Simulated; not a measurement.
# BH6N2P: atomisation energy, by script

How much energy holds BH6N2P together? Wanted for BH6N2P: an atomisation energy. SMILES: NB(N)P.

Program: the Python package of the program. Level of theory: B3LYP+D4/STO-3G. These are calculated values, not measurements.

## (1) Starting point

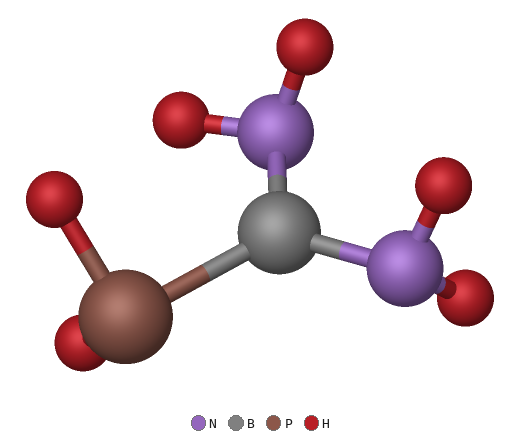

The starting structure, viewed from a chosen angle; nitrogen purple, boron grey, phosphorus brown, hydrogen red.

No structure file is read: the coordinates are typed or built in the script.

## (2) Script

Contents of bh6n2p.py:

```python
"""Atomisation energy of BH6N2P at the given geometry."""

from collections import Counter
from dataclasses import dataclass

import dft as az


@dataclass(frozen=True)
class Settings:
    basis_set: str = "STO-3G"
    functional: str = "b3lyp"
    dispersion: str = "d4"


settings = Settings()


def single_point(molecule, charge=0, unpaired=0):
    calc = (
        molecule.calculation()
        .basis(gaussian=settings.basis_set)
        .functional(settings.functional, dispersion=settings.dispersion)
        .accuracy("medium")
        .scf(lower_state_search="light")
    )
    if charge:
        calc = calc.charge(charge)
    if unpaired:
        calc = calc.spin("collinear", total=unpaired)
    return calc.run(threads=1).report["free_energy_ev"]


def main() -> None:
    geometry_ang = [
        ("N", (-0.084, 1.1952, 0.5562)),
        ("B", (-0.1716, -0.2304, 0.023)),
        ("N", (-1.5245, -0.9153, -0.096)),
        ("P", (1.4269, -1.1919, -0.4835)),
        ("H", (0.9183, 1.4885, 0.5388)),
        ("H", (-0.59, 1.8066, -0.1229)),
        ("H", (-1.9613, -0.8998, 0.8528)),
        ("H", (-2.1172, -0.3216, -0.7184)),
        ("H", (1.9565, -0.096, -1.2767)),
        ("H", (2.147, -0.8355, 0.7269)),
    ]
    system = az.Crystal.molecule()
    for symbol, xyz in geometry_ang:
        system = system.atom(symbol, xyz)

    # Hund ground states
    unpaired = {"N": 3, "B": 1, "P": 3, "H": 1}
    counts = Counter(site.symbol for site in system.cartesian_sites)
    atom_energy = {s: single_point(az.Crystal.molecule().atom(s, (0, 0, 0)), 0, unpaired[s]) for s in counts}
    whole = single_point(system, 0, 0)
    for s, e in atom_energy.items():
        print(f"{s:2s} x{counts[s]}  {e:14.5f} eV")
    print(f"BH6N2P: {whole:.5f} eV")
    split = sum(counts[s] * e for s, e in atom_energy.items()) - whole
    print(f"atomisation energy (no zero-point term): {split:.3f} eV, {split / sum(counts.values()):.3f} eV an atom")


if __name__ == "__main__":
    main()
```

## (3) The run

On the command line:

```console
> python bh6n2p.py
```

The program printed:

```text
N  x2     -1466.31809 eV
B  x1      -660.73433 eV
P  x1     -9179.99333 eV
H  x6       -12.72221 eV
BH6N2P: -12890.06603 eV
atomisation energy (no zero-point term): 40.369 eV, 4.037 eV an atom
```

Run time: 3.5 s. Hardware: 1 thread of AMD EPYC 7R43 (Zen 3), shared host; peak memory 0.15 GiB.

Lines on the test bed's own set-up are left out of the output.

## (4) The engine's runs

The 5 runs, in the order started:

```
run  system  unpaired or total moment  energy (eV)  <S²>  SCF cycles  CPU time (s)
  1       N                         3   -1466.3181  3.75           3          0.16
  2       B                         1    -660.7343  0.75           4          0.16
  3       P                         3   -9179.9933  3.75           6          0.24
  4       H                         1     -12.7222  0.75           3          0.08
  5  BH6N2P                   not set  -12890.0660  0.00          13           1.9
```

Totals carry meaning only in balanced differences at one level of theory.

## (5) Outcome

```
                         quantity      value
atomisation energy, no zero point  40.369 eV
                    runs compared          5
```

In words: Zero-point motion and spin-orbit terms of the atoms are left out, and both would lower it. 40.369 eV from the electronic energies, without the zero-point term. The geometry is a force-field or estimated start, not a minimum of this method, and the basis set is short of its limit. All parts are taken at fixed geometry, without zero-point energy. b3lyp holds the VWN-RPA fit, as in Gaussian; the form of ORCA and Turbomole is b3lyp5.
